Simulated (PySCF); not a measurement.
CuN (triplet)

```xyz
2

Cu    0.0000    0.0000   -0.3227
N     0.0000    0.0000    1.4503
```

⟨S²⟩ = 2.07, above the pure value of 2.00.

These are results of PBE0/cc-pVDZ(-PP), non-relativistic Hamiltonian with scalar-relativistic core potentials where named, at a bond length of 1.773 Å (PySCF 2.14.0), not measurements.

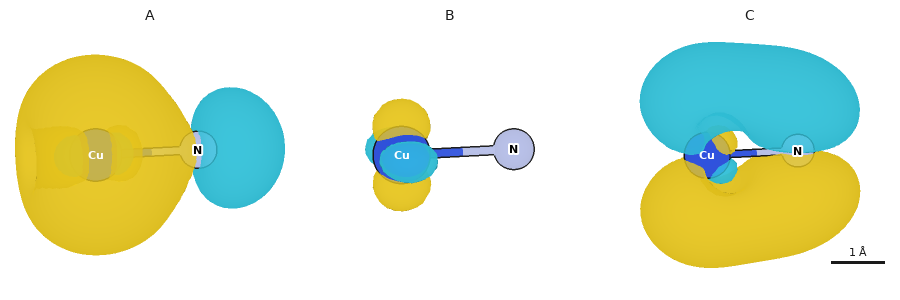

Figure 1. Three frontier β-spin orbitals, each drawn at the value that holds 80 % of its norm (yellow and cyan are the two phases), in no order; of a degenerate pair one member is drawn.

Label each orbital by symmetry, say whether it is occupied, and order them by energy.

Orbital B: δ, occupied in this spin, −8.35 eV; almost wholly on Cu.
Orbital A: σ, occupied in this spin, −6.23 eV; shared between the atoms (Cu 65 %, N 35 %).
Orbital C: π, empty in this spin, −1.91 eV; bonding, with no node between the atoms.

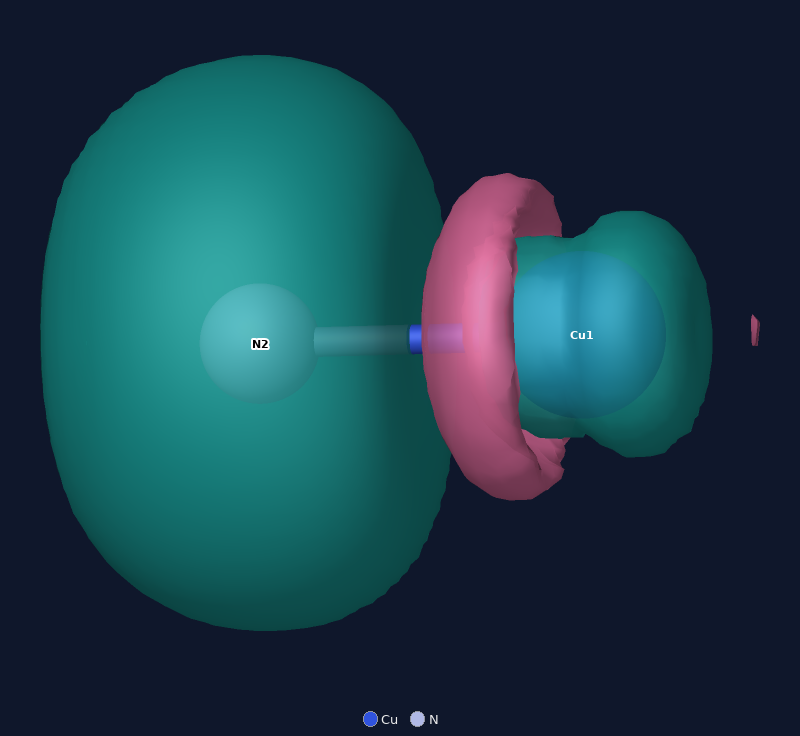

Figure 2. Isosurfaces of the spin density (α minus β) at +0.015 (teal) and −0.015 e/Å³ (pink), seen from one side.

Where is the unpaired spin?

The unpaired spin (2 electrons) lies mostly on N2 (about 1.9) and Cu1 (about 0.1), in electrons by Hirshfeld's partition.

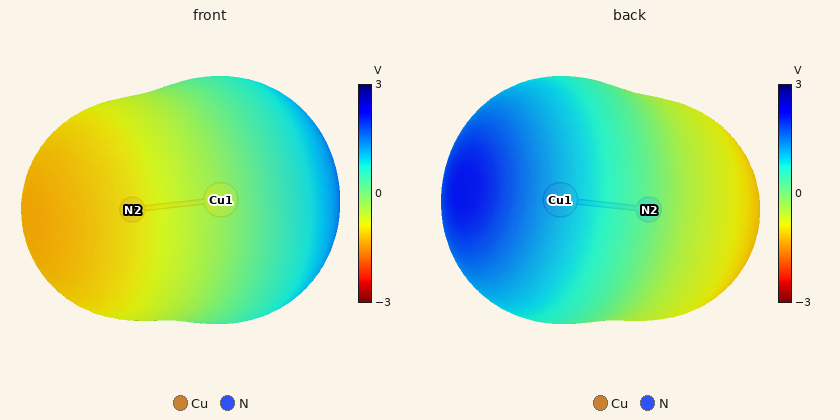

Figure 3. The electrostatic potential painted on the density surface at 0.001 e/bohr³, seen from the front and from behind; the colour scale runs from red (negative) to blue (positive).

Which sites attract a positive test charge, and which a negative one?

A positive charge is drawn to the negative regions and a negative charge to the positive ones. The most negative region (about −1.4 V, or −32 kcal/mol for a unit charge) lies over N2, the most positive (about +2.3 V, or +53 kcal/mol for a unit charge) over Cu1. N2 is a likely acceptor of a hydrogen bond.
